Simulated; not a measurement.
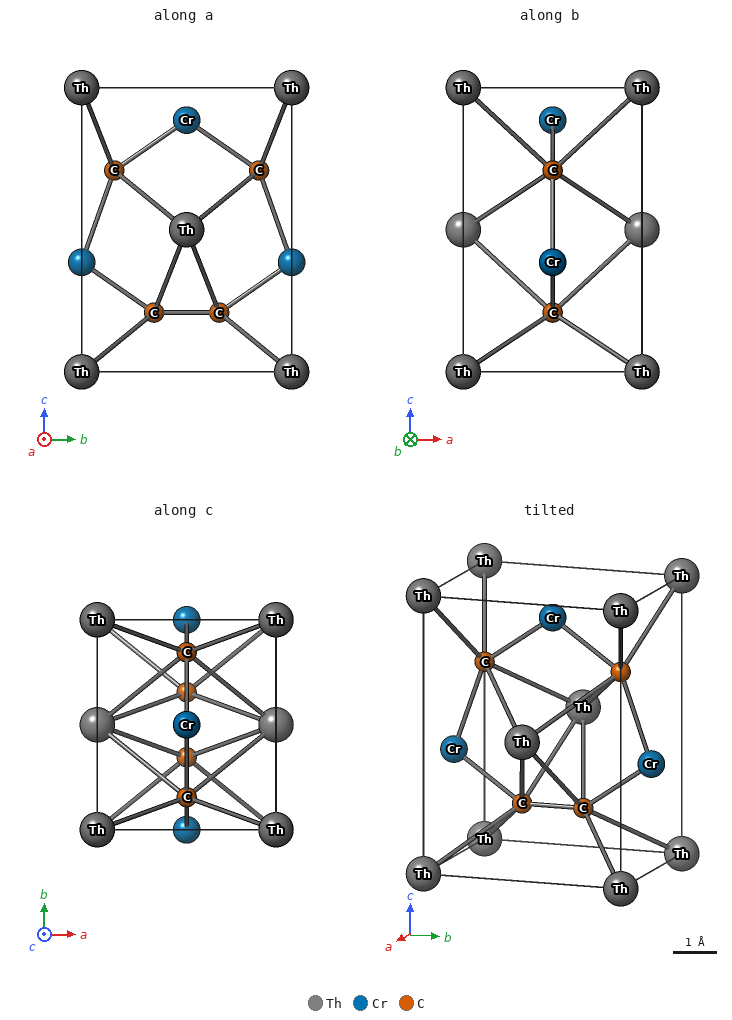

The image is a ball-and-stick drawing of a crystal, viewed along the a axis, along the b axis, along the c axis and slightly off an axis. The lines enclose the conventional unit cell; boundary atoms appear with their images.

Lattice parameters: a = 4.1958 Å, b = 4.9289 Å, c = 6.6722 Å, α = 90.000°, β = 90.000°, γ = 90.000°.

Q: Transcribe the picture into a CIF with its space group and independent sites, with free fractional coordinates to two decimals.

A:
```cif
data_structure
_symmetry_space_group_name_H-M 'A m m 2'
_symmetry_Int_Tables_number 38
_cell_length_a 4.1958
_cell_length_b 4.9289
_cell_length_c 6.6722
_cell_angle_alpha 90.000
_cell_angle_beta 90.000
_cell_angle_gamma 90.000
_cell_volume 137.98
loop_
_atom_site_label
_atom_site_type_symbol
_atom_site_symmetry_multiplicity
_atom_site_Wyckoff_symbol
_atom_site_fract_x
_atom_site_fract_y
_atom_site_fract_z
_atom_site_occupancy
Th1 Th 2 a 0.00 0.00 0.00 1
Cr1 Cr 2 b 0.50 0.50 0.89 1
C1 C 4 e 0.50 0.34 0.21 1
```

The cell started as a structure type filled with these elements by a generator (whether the compound takes this form wasn't checked). Earlier steps of the study may have refined or changed the cell and positions. A calculation with the program used it as input.

At this level of theory the cell isn't at rest (stretched, at -27 GPa and forces up to 1.6 eV/Å), so its distances can differ from those at equilibrium, the more so the softer the solid.

Timing: the PBEsol single point behind this (4 atoms in its input) took 8.5 s on 4 threads of Arm Neoverse V1. Launch command: `dft run input.yaml --threads 4 --pin off --max-ram 4096MiB --backend cpu --events-out ev --progress --plain --runs-dir out`. The host was shared, and the program was a development build.
